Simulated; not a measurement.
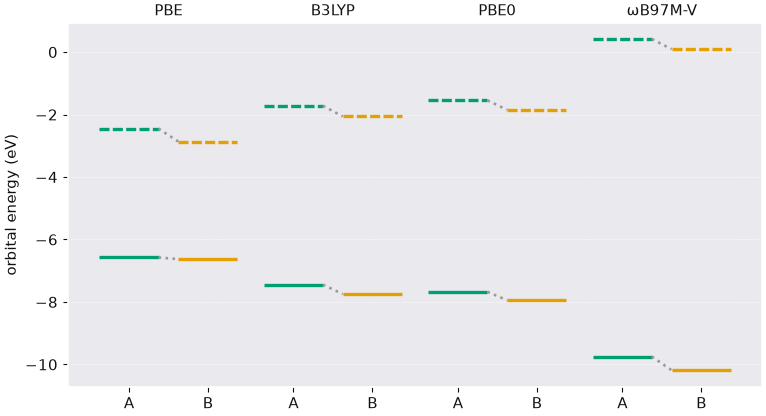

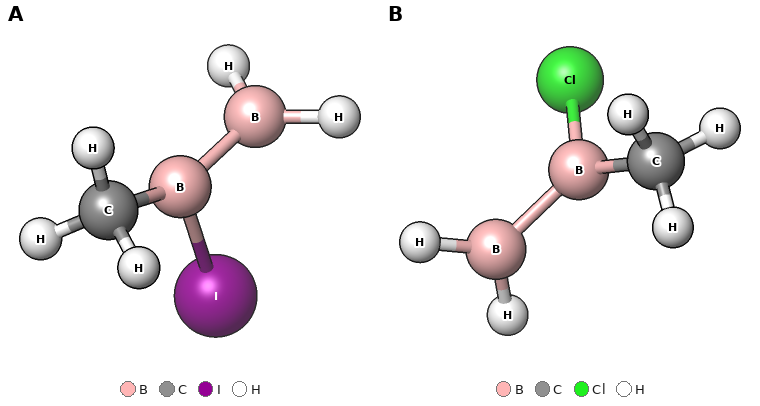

One change: A, CH₅B₂I (SMILES BB(C)I), becomes B, CH₅B₂Cl (SMILES BB(C)Cl). I on B is replaced by Cl. HOMO (solid) and LUMO (dashed) computed in def2-TZVPP at PBE0-D4/def2-TZVP geometries, both minima by their frequencies, gas phase. Empty levels above zero depend strongly on the basis.

### What does the change do to HOMO and LUMO?

PBE: the HOMO falls by 0.05 eV, the LUMO falls by 0.41 eV, and the separation goes from 4.12 to 3.76 eV. B3LYP: the HOMO falls by 0.30 eV, the LUMO falls by 0.34 eV, and the separation goes from 5.73 to 5.69 eV. PBE0: the HOMO falls by 0.27 eV, the LUMO falls by 0.30 eV, and the separation goes from 6.13 to 6.10 eV. ωB97M-V: the HOMO falls by 0.44 eV, the LUMO falls by 0.32 eV, and the separation goes from 10.16 to 10.28 eV.

### Do the functionals agree on the effect?

They agree on the direction for both levels; the HOMO shift lies between −0.44 and −0.05 eV and the LUMO shift between −0.41 and −0.30 eV, while the separations themselves differ by up to 6.5 eV between functionals.

Caveats: core potentials past krypton; spin-orbit coupling is left out, and with I it can shift these values.
